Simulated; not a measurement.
# O on Ir(111): change of the work function

Wanted: Δφ(θ) for O/Ir(111), starting from the fcc site.

Main program and level: unnamed code; plane-wave DFT, PBE, built-in PAW.

### Step 1. Starting point

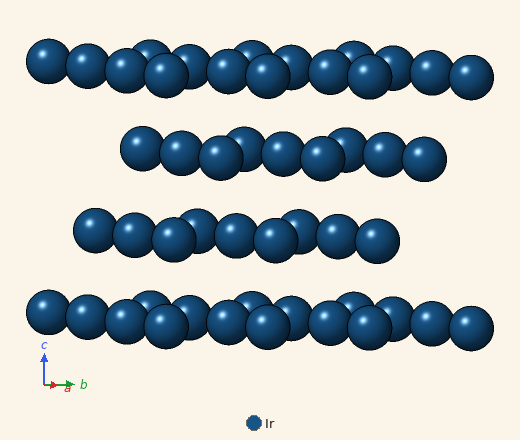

The starting structure, seen from the side, with the c axis up (iridium blue). 3×3×1 cells are drawn. Some periodic images of atoms are drawn too.

The cell holds 4 atoms: 4 Ir. Cell: a = 2.715 Å, b = 2.715 Å, c = 24.651 Å, α = 90.0°, β = 90.0°, γ = 60.0°. Vacuum lies along c.

### Step 2. The clean slab

The bare slab comes first, as the zero from which every change is counted. The two lowest layers are held at bulk places and the upper ones relax. The dipole correction removes the false field that a one-sided slab makes across the periodic vacuum, so each face gets a flat vacuum level of its own.

Contents of input.yaml:

```yaml
crystal:
  lattice:
    - [2.7152900398, 0.0, 0.0]
    - [1.3576450199, 2.3515101531, 0.0]
    - [0.0, 0.0, 24.6510751011]
  atoms:
    - { symbol: Ir, position: [0.0, 0.0, 0.3650956383] }
    - { symbol: Ir, position: [0.3333333333, 0.3333333333, 0.4550318794] }
    - { symbol: Ir, position: [0.6666666667, 0.6666666667, 0.5449681206] }
    - { symbol: Ir, position: [0.0, 0.0, 0.6349043617] }
kpoints:
  mp_grid: { grid: [12, 12, 1] }
hamiltonian:
  xc: pbe
scf:
  occupations: { method: fermi_dirac, width: 0.1 }
  convergence: { dr2_threshold: 1.0e-08 }
efield:
  axis: 3
  dipole_correction: true
  ramp_position: 0.97
  ramp_width: 0.06
relax:
  f_tol: 0.02
  max_steps: 60
  constraints: [{ sites: [0, 1] }]
output:
  write_potential: true
  write_density: true
  volumetric_format: npy
```

The run is started by

```bash
$ dft run input.yaml --threads 4 --pin off --max-ram 6144MiB --backend cpu --events-out ev --progress --plain --runs-dir out
```

Numbers of over 12 decimals in the logs are rounded to 6 here.

What it wrote:

```text
Engine: dft, x86_64-unknown-linux-gnu
Pseudopotentials: kind: paw
Pseudopotential: Ir, paw, valence charge 17, recommended cutoff 420 eV (normal), Ir.paw
Functional definition: PBE
  parameter kappa = 0.804
  parameter beta = 0.066725
  exchange = pbe_x(kappa = kappa, mu = beta*pi^2/3)
  correlation = pbe_c(beta = beta)
Crystal: 4 atoms, lattice volume = 157.398 Å³
Basis set: ecut = 420 eV, 3101 PW (Γ), exchange–correlation on 40×40×360 points (8 copies of the dense FFT grid, shifted against one another)
Bands: 41, of which v1, the nominal top of the filled ones, is band 34 counted from 1 (33 counted from 0)
Symmetry: 6 space group operations
k-points: 19 of 144 (time reversal used)
Non-local potential: Ir, projectors of the file, l = 0: 3, l = 1: 2, l = 2: 2, l = 3: 1
PAW form: soft (Blöchl's): semilocal exchange-correlation on the pseudo side does not see the compensation charge
PAW one-centre angular grid: Ir, 590 points (default); XC on 64 Gauss nodes
Initial density: superposition of atomic densities (neutral atoms: chi_scale 0, normalization atom), corrected by the library's trained network
Initial wavefunctions: pseudopotential atomic-orbital guess
Functional: x = pbe(κ = 0.804, μ = 0.219515), c = pbe(β = 0.066725)
SCF iter   1: F=—  HF=-47739.534662 eV  |F-HF|=—  |Δ(HF+E_count)|=         —  Δρ=6.19e-3  dr2=3.30e-1  ethr=1.77e-3  p=0.000 e·Å  D=2.60e-13 V/Å  ΔV_dip=-0.00 eV  dr2_dipole=3.63e-7  V_vac-E_F(+/−)=5.19/5.19 eV  ⟨swp⟩=7.8  Hψ=3557  notcnv=0  defer=2
efield: sawtooth ramp at fractional position 0.9700 (set: `efield.ramp_position`, or a place that a band, a saddle search or an elastic batch's reference lends), width 0.0600; the density the first Hamiltonian is built on has a dipole p = 0.000 e·Å; the dipole correction subtracts the counter field D = 2.60e-13 V/Å, which shifts the + side's vacuum level by -0.00 eV against the − side's; the planar-averaged density in the ramp window peaks in size at 1.1e-5 e/Å³
preconditioner: auto → LDOS  [metal: Δε(μ)=0.097 eV  Ē_g=6.266 eV  σ=0.100 eV  W_gap=0.23  n_scr=18 (ndim 8)  ℏωp=17.8 eV  f_vac=0.579  D(μ)=3.93/eV (n_scr^D=16)  β→1.0]
SCF iter   2: F=—  HF=-47739.532900 eV  |F-HF|=—  |Δ(HF+E_count)|=   1.76e-3  Δρ=2.42e-3  dr2=2.91e-2  ethr=4.85e-4  p=-0.000 e·Å  D=-4.09e-5 V/Å  ΔV_dip=0.00 eV  dr2_dipole=6.09e-7  V_vac-E_F(+/−)=5.47/5.47 eV  ⟨swp⟩=1.8  Hψ=981  notcnv=0  defer=3
SCF iter   3: F=—  HF=-47739.530408 eV  |F-HF|=—  |Δ(HF+E_count)|=   2.49e-3  Δρ=5.42e-4  dr2=4.60e-4  ethr=4.28e-5  p=-0.000 e·Å  D=-3.22e-6 V/Å  ΔV_dip=0.00 eV  dr2_dipole=1.63e-8  V_vac-E_F(+/−)=5.48/5.48 eV  ⟨swp⟩=1.8  Hψ=1050  notcnv=0  defer=3
SCF iter   4: F=—  HF=-47739.530405 eV  |F-HF|=—  |Δ(HF+E_count)|=   3.47e-6  Δρ=1.07e-4  dr2=1.71e-5  ethr=6.77e-7  p=-0.000 e·Å  D=-2.53e-6 V/Å  ΔV_dip=0.00 eV  dr2_dipole=6.07e-10  V_vac-E_F(+/−)=5.49/5.48 eV  ⟨swp⟩=2.5  Hψ=1492  notcnv=0  defer=3
SCF iter   5: F=—  HF=-47739.530409 eV  |F-HF|=—  |Δ(HF+E_count)|=   4.46e-6  Δρ=3.97e-5  dr2=2.39e-6  ethr=2.51e-8  p=-0.000 e·Å  D=-6.56e-7 V/Å  ΔV_dip=0.00 eV  dr2_dipole=1.79e-10  V_vac-E_F(+/−)=5.49/5.49 eV  ⟨swp⟩=3.4  Hψ=1846  notcnv=0  defer=3
SCF iter   6: F=—  HF=-47739.530404 eV  |F-HF|=—  |Δ(HF+E_count)|=   5.11e-6  Δρ=1.68e-5  dr2=6.20e-7  ethr=3.51e-9  p=-0.000 e·Å  D=-9.97e-7 V/Å  ΔV_dip=0.00 eV  dr2_dipole=7.97e-11  V_vac-E_F(+/−)=5.49/5.49 eV  ⟨swp⟩=2.4  Hψ=1294  notcnv=0  defer=3
SCF iter   7: F=—  HF=-47739.530405 eV  |F-HF|=—  |Δ(HF+E_count)|=   3.14e-7  Δρ=3.99e-6  dr2=5.24e-8  ethr=9.12e-10  p=-0.000 e·Å  D=-2.22e-7 V/Å  ΔV_dip=0.00 eV  dr2_dipole=1.25e-12  V_vac-E_F(+/−)=5.49/5.49 eV  ⟨swp⟩=2.8  Hψ=1527  notcnv=0  defer=3
SCF iter   8: F=-47739.530405 eV  HF=-47739.530405 eV  |F-HF|=7.64e-9  |Δ(HF+E_count)|=   1.78e-8  Δρ=1.09e-6  dr2=3.19e-9  ethr=1.47e-11  p=-0.000 e·Å  D=-3.81e-8 V/Å  ΔV_dip=0.00 eV  dr2_dipole=9.23e-15  V_vac-E_F(+/−)=5.49/5.49 eV  ⟨swp⟩=11.1  Hψ=5991  notcnv=0
SCF 1 converged in 8 iterations: F = -47739.530405 eV  dr2 = 3.19e-9
  greatest PAW one-centre occupation: 1.000 electrons in one spin orbital (limit 2), on the Ir atom at site 1 (counted from 0), in its partial waves of l = 0
relax step   1: F+E_penalty+E_count = -47739.53040454 eV  Δ(F+E_penalty+E_count) = +0.000e0 eV  max|allowed force component| = 1.352e-1 eV/Å  Δτ_max = 0.0000 Å  (8 SCF iters, accepted)
Initial density: handed on by an earlier stage of this run
Initial wavefunctions: those handed on with the density
iter 1 solved again at ethr=1.27e-4 eV; its pass at ethr=3.10e-3 eV (dr2=8.61e-2 eV) is discarded
SCF iter   1: F=—  HF=-47739.531029 eV  |F-HF|=—  |Δ(HF+E_count)|=         —  Δρ=2.46e-3  dr2=7.87e-2  ethr=1.27e-4  p=-0.000 e·Å  D=-3.37e-7 V/Å  ΔV_dip=0.00 eV  dr2_dipole=3.17e-2  V_vac-E_F(+/−)=5.48/5.48 eV  ⟨swp⟩=1.9  Hψ=2300  notcnv=0  defer=5
efield: sawtooth ramp at fractional position 0.9700 (set: `efield.ramp_position`, or a place that a band, a saddle search or an elastic batch's reference lends), width 0.0600; the density the first Hamiltonian is built on has a dipole p = -0.000 e·Å; the dipole correction subtracts the counter field D = -3.37e-7 V/Å, which shifts the + side's vacuum level by +0.00 eV against the − side's; the planar-averaged density in the ramp window peaks in size at 2.8e-6 e/Å³
preconditioner: auto → LDOS  [metal: Δε(μ)=0.080 eV  Ē_g=6.312 eV  σ=0.100 eV  W_gap=0.19  n_scr=18 (ndim 8)  ℏωp=17.8 eV  f_vac=0.582  D(μ)=3.84/eV (n_scr^D=16)  β→1.0]
SCF iter   2: F=—  HF=-47739.530294 eV  |F-HF|=—  |Δ(HF+E_count)|=   7.34e-4  Δρ=1.06e-3  dr2=4.86e-3  ethr=1.16e-4  p=0.002 e·Å  D=2.34e-3 V/Å  ΔV_dip=-0.06 eV  dr2_dipole=1.15e-3  V_vac-E_F(+/−)=5.44/5.50 eV  ⟨swp⟩=2.0  Hψ=965  notcnv=0  defer=5
SCF iter   3: F=—  HF=-47739.529493 eV  |F-HF|=—  |Δ(HF+E_count)|=   8.01e-4  Δρ=4.91e-4  dr2=1.58e-3  ethr=7.15e-6  p=0.000 e·Å  D=5.10e-4 V/Å  ΔV_dip=-0.01 eV  dr2_dipole=1.15e-5  V_vac-E_F(+/−)=5.48/5.49 eV  ⟨swp⟩=3.0  Hψ=1497  notcnv=0  defer=5
SCF iter   4: F=—  HF=-47739.529185 eV  |F-HF|=—  |Δ(HF+E_count)|=   3.08e-4  Δρ=7.80e-5  dr2=1.08e-5  ethr=2.32e-6  p=0.001 e·Å  D=9.35e-4 V/Å  ΔV_dip=-0.02 eV  dr2_dipole=1.05e-6  V_vac-E_F(+/−)=5.47/5.49 eV  ⟨swp⟩=2.2  Hψ=1153  notcnv=0  defer=5
SCF iter   5: F=—  HF=-47739.529181 eV  |F-HF|=—  |Δ(HF+E_count)|=   4.36e-6  Δρ=3.71e-5  dr2=3.99e-6  ethr=1.59e-8  p=0.001 e·Å  D=8.37e-4 V/Å  ΔV_dip=-0.02 eV  dr2_dipole=1.42e-8  V_vac-E_F(+/−)=5.47/5.50 eV  ⟨swp⟩=2.9  Hψ=1583  notcnv=0  defer=5
SCF iter   6: F=—  HF=-47739.529168 eV  |F-HF|=—  |Δ(HF+E_count)|=   1.25e-5  Δρ=9.87e-6  dr2=2.11e-7  ethr=5.87e-9  p=0.001 e·Å  D=7.52e-4 V/Å  ΔV_dip=-0.02 eV  dr2_dipole=5.91e-9  V_vac-E_F(+/−)=5.48/5.49 eV  ⟨swp⟩=2.2  Hψ=1200  notcnv=0  defer=5
SCF iter   7: F=—  HF=-47739.529168 eV  |F-HF|=—  |Δ(HF+E_count)|=   2.29e-7  Δρ=4.00e-6  dr2=3.19e-8  ethr=3.11e-10  p=0.001 e·Å  D=7.22e-4 V/Å  ΔV_dip=-0.02 eV  dr2_dipole=6.67e-9  V_vac-E_F(+/−)=5.48/5.49 eV  ⟨swp⟩=3.1  Hψ=1431  notcnv=0  defer=5
SCF iter   8: F=-47739.529169 eV  HF=-47739.529169 eV  |F-HF|=8.46e-9  |Δ(HF+E_count)|=   8.40e-8  Δρ=1.08e-6  dr2=2.72e-9  ethr=1.47e-11  p=0.001 e·Å  D=7.05e-4 V/Å  ΔV_dip=-0.02 eV  dr2_dipole=3.09e-10  V_vac-E_F(+/−)=5.48/5.49 eV  ⟨swp⟩=11.2  Hψ=5985  notcnv=0
SCF 2 converged in 8 iterations: F = -47739.529169 eV  dr2 = 2.72e-9
  greatest PAW one-centre occupation: 1.000 electrons in one spin orbital (limit 2), on the Ir atom at site 2 (counted from 0), in its partial waves of l = 0
relax step   2: F+E_penalty+E_count = -47739.52916854 eV  Δ(F+E_penalty+E_count) = +1.236e-3 eV  max|allowed force component| = 2.063e-1 eV/Å  Δτ_max = 0.0402 Å  (8 SCF iters, rejected (line search))
SCF iter   1: F=—  HF=-47739.532182 eV  |F-HF|=—  |Δ(HF+E_count)|=         —  Δρ=1.53e-3  dr2=2.86e-2  ethr=4.36e-4  p=0.001 e·Å  D=7.05e-4 V/Å  ΔV_dip=-0.02 eV  dr2_dipole=1.13e-2  V_vac-E_F(+/−)=5.48/5.50 eV  ⟨swp⟩=2.7  Hψ=1390  notcnv=0  defer=5
efield: sawtooth ramp at fractional position 0.9700 (set: `efield.ramp_position`, or a place that a band, a saddle search or an elastic batch's reference lends), width 0.0600; the density the first Hamiltonian is built on has a dipole p = 0.001 e·Å; the dipole correction subtracts the counter field D = 7.05e-4 V/Å, which shifts the + side's vacuum level by -0.02 eV against the − side's; the planar-averaged density in the ramp window peaks in size at 2.3e-6 e/Å³
preconditioner: auto → LDOS  [metal: Δε(μ)=0.082 eV  Ē_g=6.284 eV  σ=0.100 eV  W_gap=0.20  n_scr=18 (ndim 8)  ℏωp=17.8 eV  f_vac=0.581  D(μ)=3.88/eV (n_scr^D=16)  β→1.0]
SCF iter   2: F=—  HF=-47739.531729 eV  |F-HF|=—  |Δ(HF+E_count)|=   4.53e-4  Δρ=6.52e-4  dr2=1.43e-3  ethr=4.20e-5  p=-0.000 e·Å  D=-4.32e-4 V/Å  ΔV_dip=0.01 eV  dr2_dipole=2.25e-4  V_vac-E_F(+/−)=5.50/5.49 eV  ⟨swp⟩=2.1  Hψ=1154  notcnv=0  defer=5
SCF iter   3: F=—  HF=-47739.531483 eV  |F-HF|=—  |Δ(HF+E_count)|=   2.46e-4  Δρ=3.15e-4  dr2=6.21e-4  ethr=2.10e-6  p=0.000 e·Å  D=4.60e-4 V/Å  ΔV_dip=-0.01 eV  dr2_dipole=3.41e-6  V_vac-E_F(+/−)=5.48/5.49 eV  ⟨swp⟩=2.9  Hψ=1511  notcnv=0  defer=5
SCF iter   4: F=—  HF=-47739.531357 eV  |F-HF|=—  |Δ(HF+E_count)|=   1.26e-4  Δρ=4.39e-5  dr2=3.31e-6  ethr=9.13e-7  p=0.000 e·Å  D=1.92e-4 V/Å  ΔV_dip=-0.00 eV  dr2_dipole=7.78e-8  V_vac-E_F(+/−)=5.49/5.49 eV  ⟨swp⟩=2.1  Hψ=1153  notcnv=0  defer=5
SCF iter   5: F=—  HF=-47739.531341 eV  |F-HF|=—  |Δ(HF+E_count)|=   1.61e-5  Δρ=2.02e-5  dr2=1.03e-6  ethr=4.87e-9  p=0.000 e·Å  D=2.40e-4 V/Å  ΔV_dip=-0.01 eV  dr2_dipole=6.17e-9  V_vac-E_F(+/−)=5.49/5.49 eV  ⟨swp⟩=3.1  Hψ=1636  notcnv=0  defer=5
SCF iter   6: F=—  HF=-47739.531341 eV  |F-HF|=—  |Δ(HF+E_count)|=   3.79e-7  Δρ=8.02e-6  dr2=1.31e-7  ethr=1.52e-9  p=0.000 e·Å  D=2.78e-4 V/Å  ΔV_dip=-0.01 eV  dr2_dipole=2.75e-9  V_vac-E_F(+/−)=5.49/5.49 eV  ⟨swp⟩=2.2  Hψ=1171  notcnv=0  defer=5
SCF iter   7: F=—  HF=-47739.531342 eV  |F-HF|=—  |Δ(HF+E_count)|=   1.54e-7  Δρ=2.33e-6  dr2=1.12e-8  ethr=1.92e-10  p=0.000 e·Å  D=2.91e-4 V/Å  ΔV_dip=-0.01 eV  dr2_dipole=3.51e-9  V_vac-E_F(+/−)=5.49/5.49 eV  ⟨swp⟩=2.3  Hψ=1199  notcnv=0  defer=5
SCF iter   8: F=-47739.531342 eV  HF=-47739.531342 eV  |F-HF|=4.80e-9  |Δ(HF+E_count)|=   3.00e-8  Δρ=5.88e-7  dr2=7.04e-10  ethr=1.47e-11  p=0.000 e·Å  D=2.99e-4 V/Å  ΔV_dip=-0.01 eV  dr2_dipole=3.52e-11  V_vac-E_F(+/−)=5.49/5.49 eV  ⟨swp⟩=10.5  Hψ=5642  notcnv=0
SCF 3 converged in 8 iterations: F = -47739.531342 eV  dr2 = 7.04e-10
relax step   3: F+E_penalty+E_count = -47739.53134163 eV  Δ(F+E_penalty+E_count) = -9.371e-4 eV  max|allowed force component| = 2.789e-3 eV/Å  Δτ_max = 0.0158 Å  (8 SCF iters, accepted)
NSCF: frozen V_eff on 19 k-points
the band table was solved once a step of the walk had ended and its energy, with any forces and stress, was formed, with the checks that follow a solve (3881 applications of the Hamiltonian). They found nothing against the state; the energy, forces and stress were not computed again (output.eigenvalues in the input reference)
WARN: The output density's exchange-correlation potential varies sharply where the density is thin. Do not read a vacuum level from v_tot or v_xc, or from such a field of the output density. On a cell that repeats whose density bears no net charge and no dipole along the vacuum's axis use v_es (v_loc + v_h of the components); under efield.dipole_correction with no amplitude use v_es + v_field, which holds any externa [...]
SCF converged after 8 iterations
Free energy (F): -47739.531342 eV
Harris-Foulkes:  -47739.531342 eV  (|F-HF|=4.80e-9)
Internal energy: -47739.398849 eV  (E = F + TS)
E sigma→0 (E₀):  -47739.465095 eV
Entropy (-TS):   -0.132493 eV (-33.123 meV/atom)
Fermi energy:    5.735751 eV
Dipole field:    D = 0.000308 V/Å  (p = 0.000268 e·Å, saw-weighted, corrected)
Work function:   Φ+ = 5.4864 eV   Φ− = 5.4940 eV
Levels:          The Fermi level and band energies are counted from a zero that moves with the ramp; work functions are not
--- Per-component energies (eV) ---
  E_band       = -1671.576540
  E_kinetic    = 2486.113091
  E_local      = -117421.112783  (includes V_loc(G=0)·N_el)
  E_nonlocal   = 291.629511
  E_hartree    = 57547.560044
  E_xc         = -1068.589999
  E_vxc        = -1195.849487  (∫ρ·V_xc dr)
  E_paw        = -36893.549535  (= ΣΔE_a)
  E_vpaw       = -927.471881  (= ΣTr[D̂ρ^β])
  E_aug_tail   = 0.000219  (compensation charges beyond the density's cutoff)
  E_efield     = 0.000000  (sawtooth field / dipole correction)
  E_vefield    = 0.000096  (∫n·V_field dr)
  E_ewald      = 47318.550604
  E_smearing   = -0.132493  (= −TS)
  E_closure    = -0.000000  (closes the sum)
  Σ components = -47739.531342   (vs F -47739.531342, Δ=0.00e0)
--- Forces (eV/Å), atoms counted from 1 ---
  atom   1  Ir     0.00000000    -0.00000000     0.12831676
  atom   2  Ir     0.00000000    -0.00000000    -0.13090787
  atom   3  Ir     0.00000000     0.00000000    -0.00020095
  atom   4  Ir     0.00000000     0.00000000     0.00278891
  max |Σ_I F_I| component: 3.15e-6 eV/Å
--- Band table (eV; the first three rows and the last of 19) ---
  k-point 0: bands = [... 30 lower, 2.8245, 4.5654, 4.5654, 4.9154, 4.9154, 5.0203, 5.8533, 5.8533, ... 3 higher]
  k-point 1: bands = [... 30 lower, 3.0292, 4.3234, 4.3914, 4.3950, 4.8764, 4.9658, 5.3069, 5.8533, ... 3 higher]
  k-point 2: bands = [... 30 lower, 3.6025, 3.6292, 3.8672, 4.2957, 4.5009, 4.9807, 5.8191, 5.8473, ... 3 higher]
  k-point 18: bands = [... 30 lower, 4.4076, 4.4245, 5.5716, 6.0441, 6.1830, 6.1849, 11.3203, 11.4245, ... 3 higher]
--- Relaxed structure (3 steps of the walk, 2 accepted, 0 SCFs on fresh bases) ---
  F+E_penalty+E_count = -47739.53134163 eV   max|allowed force component| = 2.789e-3 eV/Å
  atoms:
    - { symbol: Ir, position: [0.0, 0.0, 0.365096] }
    - { symbol: Ir, position: [0.333333, 0.333333, 0.4550318794] }
    - { symbol: Ir, position: [0.666667, 0.666667, 0.544863] }
    - { symbol: Ir, position: [-7.456009803012658e-19, 0, 0.634264] }
```

The job ended after 5.3 s (4 threads of Intel Xeon Platinum 8488C (Sapphire Rapids), shared host; peak memory 0.62 GiB; 20 s of CPU time).

Step by step:

```
step  energy less that of the first step (eV)  largest force component (eV/Å)
   1                                   0.0000                          0.1352
   2                                   0.0012                          0.2063
   3                                  -0.0009                          0.0028
```

Relaxation step 2 was tried and not accepted.

Forces are held to the 6 operations that the run works with; a distortion that breaks them can't arise in this run.

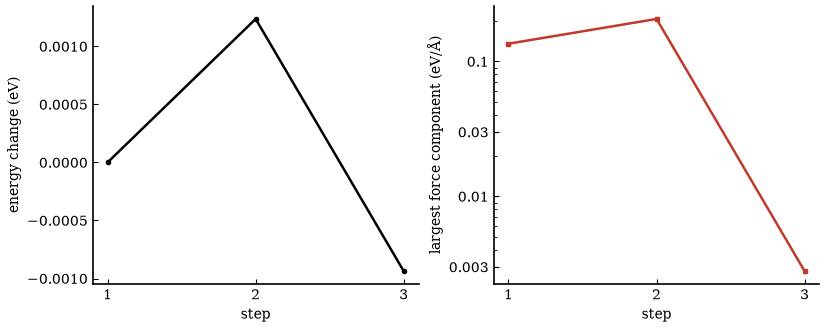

Energy and largest force along the relaxation.

The atoms that moved most (Å):

```
atom     dx     dy      dz  length
 Ir4  0.000  0.000  -0.016   0.016
```

The relaxed structure:

```xyz
4
Lattice="2.7153 0.0000 0.0000 1.3576 2.3515 0.0000 0.0000 0.0000 24.6511" Properties=species:S:1:pos:R:3
Ir    0.0000    0.0000    9.0000
Ir    1.3576    0.7838   11.2170
Ir    2.7153    1.5677   13.4315
Ir    0.0000    0.0000   15.6353
```

This step gave:

```yaml
energy_at_zero_smearing: -47739.4651 eV
work_function_upper_face: 5.486 eV
dipole_along_the_normal: 2.68e-4 e·Å
```

Running mean over 2.217 Å of the planar mean; the ramp of the sawtooth is left out. The electron's electrostatic potential energy less the Fermi level by z:

```
z (Å)  electron's electrostatic potential energy less the Fermi level (eV)
    4                                                                 5.49
    5                                                                 5.49
    6                                                                 5.42
    7                                                                 4.28
    8                                                                -5.49
    9                                                                -12.7
   10                                                                -13.3
   11                                                                -13.5
   12                                                                -13.6
   13                                                                -13.6
   14                                                                -13.6
   15                                                                -13.3
   16                                                                -11.7
   17                                                               -0.753
   18                                                                 5.04
   19                                                                 5.46
   20                                                                 5.48
   21                                                                 5.49
```

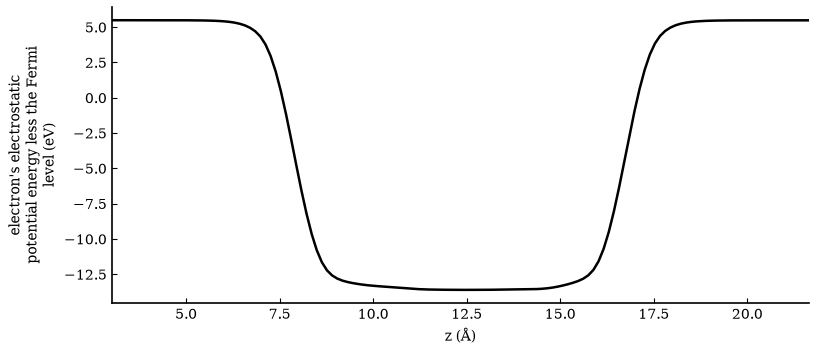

Electron's electrostatic potential energy less the Fermi level against z.

The relaxation took 3 steps and lowered the energy by 9.4e-4 eV; the largest force on the free atoms ends at 0.0028 eV/Å.

The work function of the upper face is 5.49 eV.

(Part 1 of 3 ends here.)

[Logs are printed without paths, hosts, clocks, repeated set-up lines and the standing remarks that a program may print on its own settings, such as how far it seeks lower states.]

[Hosts, paths, dates, database ids (printed as entryN), source tags and the programs' standing remarks are cut or masked in the printed files.]

[Maps of the electrostatic potential energy from the program leave out the sawtooth potential of an applied field or a dipole correction, so their vacuum need not be flat; planar profiles and work functions include it.]
